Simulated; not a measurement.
# Simulated STM of 1 layer of NaI on W(100)

What would an STM show on 1 layer of NaI on W(100) at several biases?

Main program and level: unnamed code; plane-wave DFT, PBE-D3(BJ), built-in PAW, in the first sound run; inputs show where later runs differ.

### 1. The starting structure

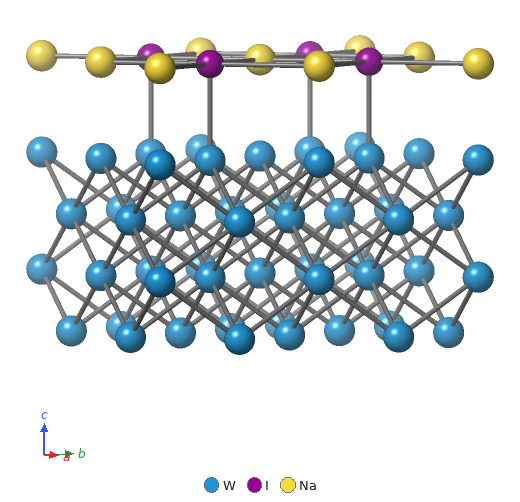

The starting structure, seen from the side, with the c axis up (tungsten blue, iodine purple, sodium yellow). 2×2×1 cells are drawn. Some periodic images of atoms are drawn too.

The cell holds 10 atoms: 8 W, 1 I and 1 Na. Cell: a = 4.575 Å, b = 4.575 Å, c = 24.340 Å, α = 90.0°, β = 90.0°, γ = 90.0°. Vacuum lies along c.

### 2. Relaxing the slab

The structure is relaxed first, because levels and dipoles at a surface follow the positions of the outer atoms.

input.yaml reads:

```yaml
crystal:
  lattice:
    - [4.57498087, 0.0, 0.0]
    - [0.0, 4.57498087, 0.0]
    - [0.0, 0.0, 24.34]
  atoms:
    - { symbol: W, position: [0.0, 0.5, 0.3492193919] }
    - { symbol: W, position: [0.5, 0.0, 0.3492193919] }
    - { symbol: W, position: [0.0, 0.0, 0.4141331142] }
    - { symbol: W, position: [0.5, 0.5, 0.4141331142] }
    - { symbol: W, position: [0.0, 0.5, 0.4790468365] }
    - { symbol: W, position: [0.5, 0.0, 0.4790468365] }
    - { symbol: W, position: [0.0, 0.0, 0.5439605588] }
    - { symbol: W, position: [0.5, 0.5, 0.5439605588] }
    - { symbol: I, position: [0.5, 0.5, 0.6507806081] }
    - { symbol: Na, position: [0.0, 0.0, 0.6507806081] }
kpoints:
  mp_grid: { grid: [6, 6, 1] }
hamiltonian:
  xc: pbe
  dispersion: d3bj
scf:
  occupations: { method: fermi_dirac, width: 0.1 }
  convergence: { dr2_threshold: 1.0e-08 }
efield:
  axis: 3
  dipole_correction: true
  ramp_position: 0.97
  ramp_width: 0.06
relax:
  f_tol: 0.015
  max_steps: 90
  constraints: [{ sites: [0, 1, 2, 3] }]
output:
  write_potential: true
  write_density: true
  volumetric_format: npy
```

Command:

```bash
$ dft run input.yaml --threads 4 --pin off --max-ram 6144MiB --backend cpu --events-out ev --progress --plain --runs-dir out
```

Numbers of over 12 decimals in the logs are rounded to 6 here.

What it wrote:

```text
Engine: dft, aarch64-unknown-linux-gnu
Pseudopotentials: kind: paw
Pseudopotential: W, paw, valence charge 14, recommended cutoff 420 eV (normal), W.paw
Pseudopotential: I, paw, valence charge 17, recommended cutoff 420 eV (normal), I.paw
Pseudopotential: Na, paw, valence charge 9, recommended cutoff 420 eV (normal), Na.paw
Functional definition: PBE
  parameter kappa = 0.804
  parameter beta = 0.066725
  exchange = pbe_x(kappa = kappa, mu = beta*pi^2/3)
  correlation = pbe_c(beta = beta)
Crystal: 10 atoms, lattice volume = 509.447 Å³
Basis set: ecut = 420 eV, 9961 PW (Γ), exchange–correlation on 64×64×360 points (8 copies of the dense FFT grid, shifted against one another)
Bands: 83, of which v1, the nominal top of the filled ones, is band 69 counted from 1 (68 counted from 0)
Symmetry: 8 space group operations
Space group: P4mm (ITA 99), of the structure as read, at distance tolerance 8.0e-5 Å
k-points: 10 of 36
Non-local potential: W, projectors of the file, l = 0: 3, l = 1: 2, l = 2: 2, l = 3: 1
Non-local potential: I, projectors of the file, l = 0: 2, l = 1: 2, l = 2: 2, l = 3: 2
Non-local potential: Na, projectors of the file, l = 0: 3, l = 1: 2, l = 2: 1
PAW form: soft (Blöchl's): semilocal exchange-correlation on the pseudo side does not see the compensation charge
PAW one-centre angular grid: W, 590 points (default); XC on 64 Gauss nodes
PAW one-centre angular grid: I, 590 points (default); XC on 64 Gauss nodes
PAW one-centre angular grid: Na, 110 points (default); XC on 64 Gauss nodes
Initial density: superposition of atomic densities (neutral atoms: chi_scale 0, normalization atom), corrected by the library's trained network
Initial wavefunctions: pseudopotential atomic-orbital guess
Functional: x = pbe(κ = 0.804, μ = 0.219515), c = pbe(β = 0.066725)
SCF iter   1: F=—  HF=-92072.807854 eV  |F-HF|=—  |Δ(HF+E_count)|=         —  Δρ=7.14e-3  dr2=1.31e0  ethr=1.77e-3  p=0.292 e·Å  D=1.04e-1 V/Å  ΔV_dip=-2.53 eV  dr2_dipole=8.03e-4  V_vac-E_F(+/−)=1.97/4.50 eV  ⟨swp⟩=9.0  Hψ=3592  notcnv=0
efield: sawtooth ramp at fractional position 0.9700 (set: `efield.ramp_position`, or a place that a band, a saddle search or an elastic batch's reference lends), width 0.0600; the density the first Hamiltonian is built on has a dipole p = 0.292 e·Å; the dipole correction subtracts the counter field D = 1.04e-1 V/Å, which shifts the + side's vacuum level by -2.53 eV against the − side's; the planar-averaged density in the ramp window peaks in size at 2.4e-5 e/Å³
preconditioner: auto → LDOS  [metal: Δε(μ)=0.008 eV  Ē_g=4.624 eV  σ=0.100 eV  W_gap=0.02  n_scr=96 (ndim 8)  ℏωp=12.3 eV  f_vac=0.554  D(μ)=10.28/eV (n_scr^D=58)  β→1.0]
SCF iter   2: F=—  HF=-92072.666125 eV  |F-HF|=—  |Δ(HF+E_count)|=   1.42e-1  Δρ=3.75e-3  dr2=1.97e-1  ethr=9.47e-4  p=0.198 e·Å  D=7.03e-2 V/Å  ΔV_dip=-1.71 eV  dr2_dipole=7.46e-4  V_vac-E_F(+/−)=2.39/4.11 eV  ⟨swp⟩=3.2  Hψ=1428  notcnv=0
SCF iter   3: F=—  HF=-92072.665178 eV  |F-HF|=—  |Δ(HF+E_count)|=   9.47e-4  Δρ=1.41e-3  dr2=4.46e-2  ethr=1.43e-4  p=0.212 e·Å  D=7.53e-2 V/Å  ΔV_dip=-1.83 eV  dr2_dipole=2.08e-4  V_vac-E_F(+/−)=2.36/4.19 eV  ⟨swp⟩=3.0  Hψ=1527  notcnv=0
SCF iter   4: F=—  HF=-92072.661509 eV  |F-HF|=—  |Δ(HF+E_count)|=   3.67e-3  Δρ=5.27e-4  dr2=5.14e-3  ethr=3.23e-5  p=0.203 e·Å  D=7.21e-2 V/Å  ΔV_dip=-1.75 eV  dr2_dipole=1.21e-4  V_vac-E_F(+/−)=2.39/4.15 eV  ⟨swp⟩=2.0  Hψ=1355  notcnv=0
SCF iter   5: F=—  HF=-92072.661361 eV  |F-HF|=—  |Δ(HF+E_count)|=   1.47e-4  Δρ=2.01e-4  dr2=3.42e-4  ethr=3.73e-6  p=0.201 e·Å  D=7.14e-2 V/Å  ΔV_dip=-1.74 eV  dr2_dipole=2.52e-6  V_vac-E_F(+/−)=2.39/4.13 eV  ⟨swp⟩=2.0  Hψ=1460  notcnv=0
SCF iter   6: F=—  HF=-92072.661376 eV  |F-HF|=—  |Δ(HF+E_count)|=   1.48e-5  Δρ=5.93e-5  dr2=3.78e-5  ethr=2.48e-7  p=0.201 e·Å  D=7.13e-2 V/Å  ΔV_dip=-1.74 eV  dr2_dipole=1.55e-6  V_vac-E_F(+/−)=2.39/4.13 eV  ⟨swp⟩=3.0  Hψ=1542  notcnv=0
SCF iter   7: F=—  HF=-92072.661268 eV  |F-HF|=—  |Δ(HF+E_count)|=   1.08e-4  Δρ=1.98e-5  dr2=3.29e-6  ethr=2.74e-8  p=0.201 e·Å  D=7.15e-2 V/Å  ΔV_dip=-1.74 eV  dr2_dipole=5.07e-7  V_vac-E_F(+/−)=2.39/4.13 eV  ⟨swp⟩=2.4  Hψ=1483  notcnv=0
SCF iter   8: F=—  HF=-92072.661869 eV  |F-HF|=—  |Δ(HF+E_count)|=   6.01e-4  Δρ=7.09e-6  dr2=2.73e-7  ethr=2.39e-9  p=0.201 e·Å  D=7.16e-2 V/Å  ΔV_dip=-1.74 eV  dr2_dipole=8.04e-11  V_vac-E_F(+/−)=2.39/4.13 eV  ⟨swp⟩=2.5  Hψ=1182  notcnv=0
SCF iter   9: F=—  HF=-92072.661870 eV  |F-HF|=—  |Δ(HF+E_count)|=   5.14e-7  Δρ=2.04e-6  dr2=3.36e-8  ethr=1.98e-10  p=0.201 e·Å  D=7.16e-2 V/Å  ΔV_dip=-1.74 eV  dr2_dipole=4.50e-11  V_vac-E_F(+/−)=2.39/4.13 eV  ⟨swp⟩=3.5  Hψ=1669  notcnv=0
SCF iter  10: F=-92072.661870 eV  HF=-92072.661870 eV  |F-HF|=1.41e-9  |Δ(HF+E_count)|=   3.43e-8  Δρ=7.79e-7  dr2=7.84e-9  ethr=7.25e-12  p=0.201 e·Å  D=7.16e-2 V/Å  ΔV_dip=-1.74 eV  dr2_dipole=3.12e-10  V_vac-E_F(+/−)=2.39/4.13 eV  ⟨swp⟩=11.2  Hψ=6184  notcnv=0
WARN: dispersion: an atom stands within reach of a switch of its C6 between two reference coordination numbers of its element: through that C6 alone, e_disp changes by 0.025 eV or more while the distances to its neighbours run over a stretch of 0.05 Å that contains this geometry (sites counted from 0 in the run's list of atoms or, in a supercell that it derives, in that cell's: here a list of 10) — site 0 (W): coordination number 6.791 (about 6.40 to 7.18 with every neighbour 0.05 Å farther or nearer), switch near 6.422 between the references 10.915 (weight 1.00) and 1.929 (weight 0.00), e_disp changing by some 0.10 eV; [rest of the remark cut]
SCF 1 converged in 10 iterations: F = -92072.661870 eV  dr2 = 7.84e-9
  greatest PAW one-centre occupation: 1.000 electrons in one spin orbital (limit 2), on the W atom at site 2 (counted from 0), in its partial waves of l = 0
relax step   1: F+E_penalty+E_count = -92072.66186957 eV  Δ(F+E_penalty+E_count) = +0.000e0 eV  max|allowed force component| = 4.451e0 eV/Å  Δτ_max = 0.0000 Å  (10 SCF iters, accepted)
Initial density: handed on by an earlier stage of this run
Initial wavefunctions: those handed on with the density
iter 1 solved again at ethr=4.42e-4 eV; its pass at ethr=3.10e-3 eV (dr2=6.10e-1 eV) is discarded
SCF iter   1: F=—  HF=-92073.699169 eV  |F-HF|=—  |Δ(HF+E_count)|=         —  Δρ=8.27e-3  dr2=6.79e-1  ethr=4.42e-4  p=0.201 e·Å  D=7.16e-2 V/Å  ΔV_dip=-1.74 eV  dr2_dipole=5.38e-3  V_vac-E_F(+/−)=2.42/4.16 eV  ⟨swp⟩=1.6  Hψ=3109  notcnv=0
[...]
SCF 3 converged in 9 iterations: F = -92073.720664 eV  dr2 = 8.68e-9
  greatest PAW one-centre occupation: 1.000 electrons in one spin orbital (limit 2), on the W atom at site 3 (counted from 0), in its partial waves of l = 0
relax step   3: F+E_penalty+E_count = -92073.72066406 eV  Δ(F+E_penalty+E_count) = -1.219e-1 eV  max|allowed force component| = 2.788e-1 eV/Å  Δτ_max = 0.1112 Å  (9 SCF iters, accepted)
[...]
relax step   4: F+E_penalty+E_count = -92073.73865628 eV  Δ(F+E_penalty+E_count) = -1.799e-2 eV  max|allowed force component| = 7.663e-2 eV/Å  Δτ_max = 0.1019 Å  (8 SCF iters, accepted)
[...]
relax step   5: F+E_penalty+E_count = -92073.74040182 eV  Δ(F+E_penalty+E_count) = -1.746e-3 eV  max|allowed force component| = 2.390e-2 eV/Å  Δτ_max = 0.0405 Å  (7 SCF iters, accepted)
SCF iter   1: F=—  HF=-92073.740020 eV  |F-HF|=—  |Δ(HF+E_count)|=         —  Δρ=9.61e-5  dr2=9.96e-5  ethr=4.00e-6  p=0.184 e·Å  D=6.55e-2 V/Å  ΔV_dip=-1.59 eV  dr2_dipole=1.93e-5  V_vac-E_F(+/−)=2.54/4.13 eV  ⟨swp⟩=2.0  Hψ=1350  notcnv=0
efield: sawtooth ramp at fractional position 0.9700 (set: `efield.ramp_position`, or a place that a band, a saddle search or an elastic batch's reference lends), width 0.0600; the density the first Hamiltonian is built on has a dipole p = 0.184 e·Å; the dipole correction subtracts the counter field D = 6.55e-2 V/Å, which shifts the + side's vacuum level by -1.59 eV against the − side's; the planar-averaged density in the ramp window peaks in size at 6.0e-6 e/Å³
preconditioner: auto → LDOS  [metal: Δε(μ)=0.043 eV  Ē_g=4.699 eV  σ=0.100 eV  W_gap=0.11  n_scr=96 (ndim 8)  ℏωp=12.3 eV  f_vac=0.545  D(μ)=11.23/eV (n_scr^D=70)  β→1.0]
SCF iter   2: F=—  HF=-92073.739874 eV  |F-HF|=—  |Δ(HF+E_count)|=   1.46e-4  Δρ=3.34e-5  dr2=1.91e-5  ethr=7.22e-8  p=0.186 e·Å  D=6.59e-2 V/Å  ΔV_dip=-1.60 eV  dr2_dipole=1.25e-6  V_vac-E_F(+/−)=2.53/4.13 eV  ⟨swp⟩=2.0  Hψ=1259  notcnv=0
SCF iter   3: F=—  HF=-92073.739882 eV  |F-HF|=—  |Δ(HF+E_count)|=   8.39e-6  Δρ=1.45e-5  dr2=3.33e-6  ethr=1.39e-8  p=0.185 e·Å  D=6.59e-2 V/Å  ΔV_dip=-1.60 eV  dr2_dipole=1.60e-8  V_vac-E_F(+/−)=2.53/4.13 eV  ⟨swp⟩=2.0  Hψ=1284  notcnv=0
SCF iter   4: F=—  HF=-92073.740450 eV  |F-HF|=—  |Δ(HF+E_count)|=   5.68e-4  Δρ=3.51e-6  dr2=9.16e-8  ethr=2.41e-9  p=0.186 e·Å  D=6.59e-2 V/Å  ΔV_dip=-1.60 eV  dr2_dipole=8.68e-11  V_vac-E_F(+/−)=2.53/4.13 eV  ⟨swp⟩=2.4  Hψ=1175  notcnv=0
SCF iter   5: F=—  HF=-92073.740450 eV  |F-HF|=—  |Δ(HF+E_count)|=   1.06e-7  Δρ=1.43e-6  dr2=3.96e-8  ethr=7.25e-12  p=0.186 e·Å  D=6.59e-2 V/Å  ΔV_dip=-1.60 eV  dr2_dipole=4.12e-9  V_vac-E_F(+/−)=2.53/4.13 eV  ⟨swp⟩=11.6  Hψ=6441  notcnv=0
SCF iter   6: F=-92073.740450 eV  HF=-92073.740450 eV  |F-HF|=1.00e-9  |Δ(HF+E_count)|=   1.00e-8  Δρ=4.23e-7  dr2=2.25e-9  ethr=7.25e-12  p=0.186 e·Å  D=6.59e-2 V/Å  ΔV_dip=-1.60 eV  dr2_dipole=5.37e-10  V_vac-E_F(+/−)=2.53/4.13 eV  ⟨swp⟩=9.0  Hψ=5700  notcnv=0
WARN: dispersion: an atom stands within reach of a switch of its C6 between two reference coordination numbers of its element: through that C6 alone, e_disp changes by 0.025 eV or more while the distances to its neighbours run over a stretch of 0.05 Å that contains this geometry (sites counted from 0 in the run's list of atoms or, in a supercell that it derives, in that cell's: here a list of 10) — site 0 (W): coordination number 6.734 (about 6.34 to 7.13 with every neighbour 0.05 Å farther or nearer), switch near 6.422 between the references 10.915 (weight 1.00) and 1.929 (weight 0.00), e_disp changing by some 0.12 eV; [rest of the remark cut]
SCF 6 converged in 6 iterations: F = -92073.740450 eV  dr2 = 2.25e-9
relax step   6: F+E_penalty+E_count = -92073.74045027 eV  Δ(F+E_penalty+E_count) = -4.846e-5 eV  max|allowed force component| = 1.559e-3 eV/Å  Δτ_max = 0.0067 Å  (6 SCF iters, accepted)
NSCF: frozen V_eff on 10 k-points
the search or the solves at the SCF's close seem to have found levels that the self-consistency loop had missed (the run counts 1). By its estimate they hold under 1e-12 electrons; where the run keeps them, the occupations were computed again with them
WARN: The output density's exchange-correlation potential varies sharply where the density is thin. Do not read a vacuum level from v_tot or v_xc, or from such a field of the output density. On a cell that repeats whose density bears no net charge and no dipole along the vacuum's axis use v_es (v_loc + v_h of the components); under efield.dipole_correction with no amplitude use v_es + v_field, which holds any externa [...]
SCF converged after 6 iterations
Free energy (F): -92073.740450 eV
Harris-Foulkes:  -92073.740450 eV  (|F-HF|=1.00e-9)
Internal energy: -92073.367994 eV  (E = F + TS)
E sigma→0 (E₀):  -92073.554222 eV
Entropy (-TS):   -0.372456 eV (-37.246 meV/atom)
Fermi energy:    4.335016 eV
Dipole field:    D = 0.065884 V/Å  (p = 0.185490 e·Å, saw-weighted, corrected)
Work function:   Φ+ = 2.5307 eV   Φ− = 4.1343 eV
Levels:          The Fermi level and band energies are counted from a zero that moves with the ramp; work functions are not
--- Per-component energies (eV) ---
  E_band       = -3303.604187
  E_kinetic    = 3881.098112
  E_local      = -144289.992603  (includes V_loc(G=0)·N_el)
  E_nonlocal   = 39.361850
  E_hartree    = 70293.454979
  E_xc         = -2285.675130
  E_vxc        = -2066.782302  (∫ρ·V_xc dr)
  E_paw        = -73580.366772  (= ΣΔE_a)
  E_vpaw       = -1457.355272  (= ΣTr[D̂ρ^β])
  E_aug_tail   = -0.000513  (compensation charges beyond the density's cutoff)
  E_efield     = 0.006110  (sawtooth field / dipole correction)
  E_vefield    = 3.152712  (∫n·V_field dr)
  E_ewald      = 53872.745809
  E_disp       = -3.999837  (pairwise vdW)
  E_smearing   = -0.372456  (= −TS)
  E_closure    = -0.000000  (closes the sum)
  Σ components = -92073.740450   (vs F -92073.740450, Δ=0.00e0)
--- Forces (eV/Å), atoms counted from 1 ---
  atom   1  W      0.00000000     0.00000000     2.46888504
  atom   2  W      0.00000000     0.00000000     2.46888504
  atom   3  W      0.00000000     0.00000000    -2.46397814
  atom   4  W     -0.00000000     0.00000000    -2.47073626
  atom   5  W     -0.00000000     0.00000000    -0.00036996
  atom   6  W     -0.00000000     0.00000000    -0.00036996
  atom   7  W     -0.00000000     0.00000000     0.00097739
  atom   8  W      0.00000000     0.00000000    -0.00143154
  atom   9  I      0.00000000     0.00000000    -0.00155899
  atom  10  Na    -0.00000000     0.00000000    -0.00027379
  max |Σ_I F_I| component: 2.88e-5 eV/Å
--- Band table (eV; the first three rows and the last of 10) ---
  k-point 0: bands = [... 65 lower, 3.9985, 4.1017, 4.1017, 4.1592, 4.9849, 5.2694, 5.2694, 5.6865, ... 10 higher]
  k-point 1: bands = [... 65 lower, 4.0217, 4.1540, 4.2647, 4.4804, 4.8118, 4.8956, 5.2378, 5.5029, ... 10 higher]
  k-point 2: bands = [... 65 lower, 3.8531, 3.9801, 4.0024, 4.2644, 4.4591, 4.5591, 4.7220, 4.9465, ... 10 higher]
  k-point 9: bands = [... 65 lower, 3.9145, 3.9145, 3.9353, 4.1543, 4.5260, 4.8057, 5.3152, 5.4494, ... 10 higher]
--- Relaxed structure (6 steps of the walk, 6 accepted, 0 SCFs on fresh bases) ---
  F+E_penalty+E_count = -92073.74045027 eV   max|allowed force component| = 1.559e-3 eV/Å
  atoms:
    - { symbol: W, position: [0.0, 0.5, 0.3492193919] }
    - { symbol: W, position: [0.5, 0.0, 0.3492193919] }
    - { symbol: W, position: [0.0, 0.0, 0.4141331142] }
    - { symbol: W, position: [0.5, 0.5, 0.4141331142] }
    - { symbol: W, position: [0, 0.5, 0.480944] }
    - { symbol: W, position: [0.5, 0.0, 0.480944] }
    - { symbol: W, position: [0, 0.0, 0.534115] }
    - { symbol: W, position: [0.5, 0.5, 0.538807] }
    - { symbol: I, position: [0.5, 0.5, 0.660510] }
    - { symbol: Na, position: [0, 0.0, 0.661308] }
```

The job ended after 63 s (4 threads of Arm Neoverse V1, shared host; peak memory 1.3 GiB; 4.1 min of CPU time).

Step by step:

| step | energy less that of the first step (eV) | largest force component (eV/Å) |
| --- | --- | --- |
| 1 | 0.0000 | 4.4514 |
| 2 | -0.9369 | 0.9502 |
| 3 | -1.0588 | 0.2788 |
| 4 | -1.0768 | 0.0766 |
| 5 | -1.0785 | 0.0239 |
| 6 | -1.0786 | 0.0016 |

The run keeps the 8 symmetry operations that it works with, so distortions that break them were not tested.

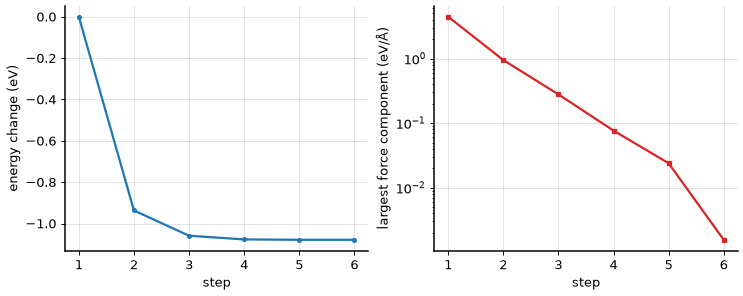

Energy and largest force along the relaxation.

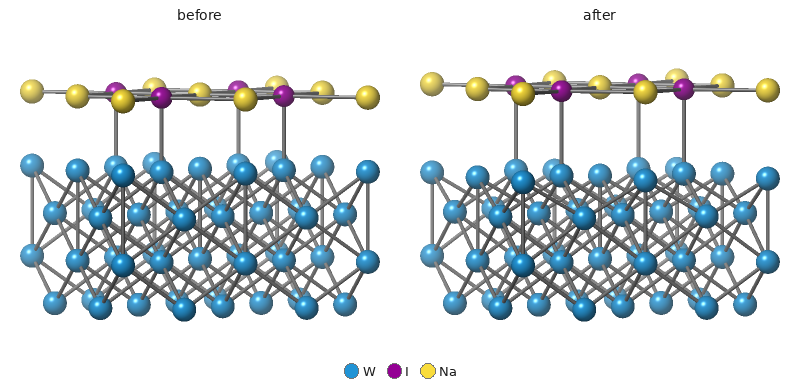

Before and after, at one scale.

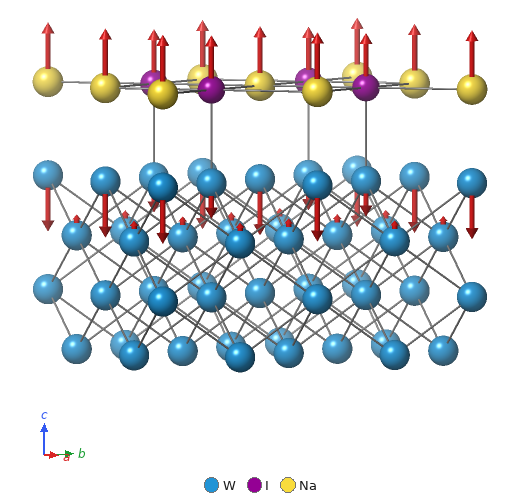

Displacements in the relaxation, exaggerated; the longest in the cell stands for 0.26 Å. 2×2×1 cells are drawn. Some periodic images of atoms are drawn too.

The atoms that moved most (Å):

| atom | dx | dy | dz | length |
| --- | --- | --- | --- | --- |
| Na10 | 0.000 | 0.000 | 0.256 | 0.256 |
| W7 | 0.000 | 0.000 | -0.240 | 0.240 |
| I9 | 0.000 | 0.000 | 0.237 | 0.237 |
| W8 | 0.000 | 0.000 | -0.125 | 0.125 |
| W5 | 0.000 | 0.000 | 0.046 | 0.046 |
| W6 | 0.000 | 0.000 | 0.046 | 0.046 |

Numbers from this step:

```
energy at zero smearing        : -92073.5542 eV
work function, upper face      : 2.531 eV
work function, lower face      : 4.134 eV
dipole along the normal        : 0.1855 e·Å
step between the vacuum levels : -1.604 eV
```

The relaxation took 6 steps and lowered the energy by 1.1 eV; the largest force on the free atoms ends at 0.0016 eV/Å.

The work function of the upper face is 2.53 eV.

(Part 1 of 3 ends here.)

[Logs are printed without paths, hosts, clocks, repeated set-up lines and the standing remarks that a program may print on its own settings, such as how far it seeks lower states.]

[Hosts, paths, dates, database ids (printed as entryN), source tags and the programs' standing remarks are cut or masked in the printed files.]
